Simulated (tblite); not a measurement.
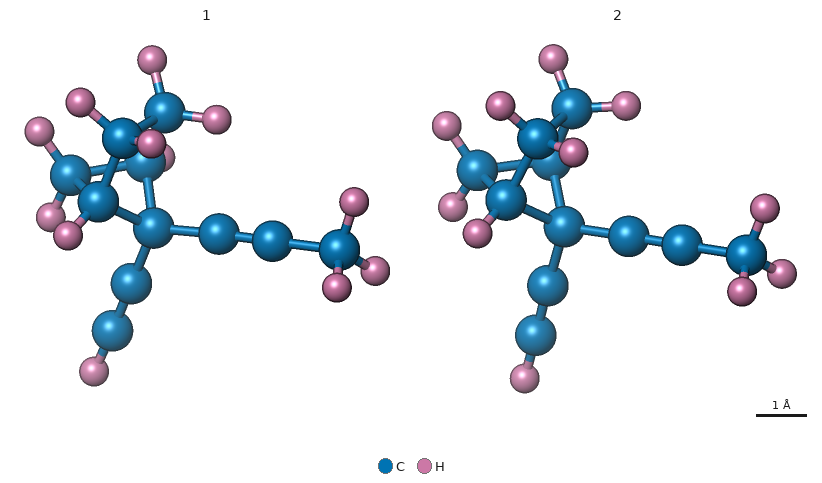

Two geometries of C₁₁H₁₂, drawn at one scale. One is the start of a relaxation, the other its converged end. The picture is a ball-and-stick view, seen at a tilt.

These are results of GFN2-xTB geometry optimisation, gas phase (tblite), not measurements. 

Question: Which geometry has the lower energy?

Answer: Structure 2 is the relaxed one. The largest move after the best rigid fit is that of an H atom, 0.44 Å. Largest moves by element: H 0.44 Å, C 0.27 Å. Among the contacts that change: C–C 1.508 → 1.558 Å, C–H 1.133 → 1.090 Å, C–C 1.482 → 1.446 Å, C–C 1.494 → 1.528 Å. Bond angles that change, for instance: H–C–H 118.6° → 110.6°, C–C–C 116.5° → 108.7°, C–C–H 105.4° → 112.7°. Over 75 geometry steps the energy falls by 17.2 kcal/mol. Cost: 2.2 s on 1 thread of Intel(R) Xeon(R) Processor @ 2.50GHz, on a shared host.
